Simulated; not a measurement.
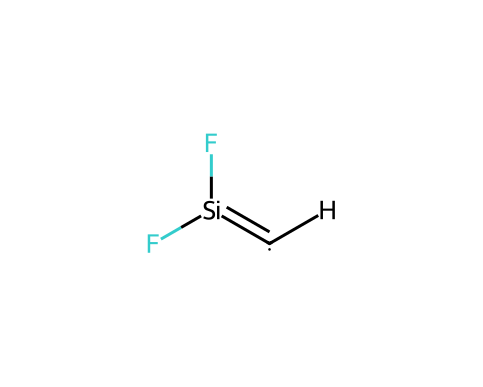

The drawing above gives the connectivity. State: neutral, doublet. Computed geometry: PBE0-D4/def2-TZVP optimisation. No frequency run is at hand to confirm it as a minimum.

What does the molecule look like in three dimensions?

Formula CHF₂Si. SMILES: `[CH]=[Si](F)F`. The point group is Cs. It is an open-shell species. Coordination, clear cases only: 1 C bent.

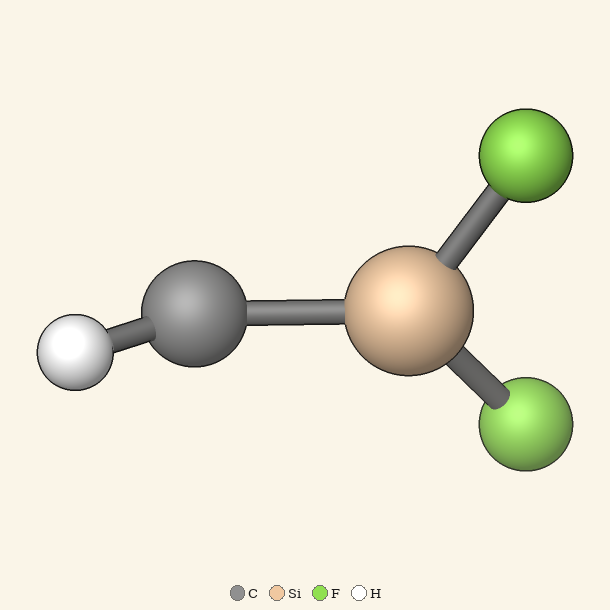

The PBE0-D4/def2-TZVP relaxation behind this (5 atoms in its input) took 80 s on 2 threads of Arm Neoverse V2. The host was shared, so the time is rough. The program was a development build.
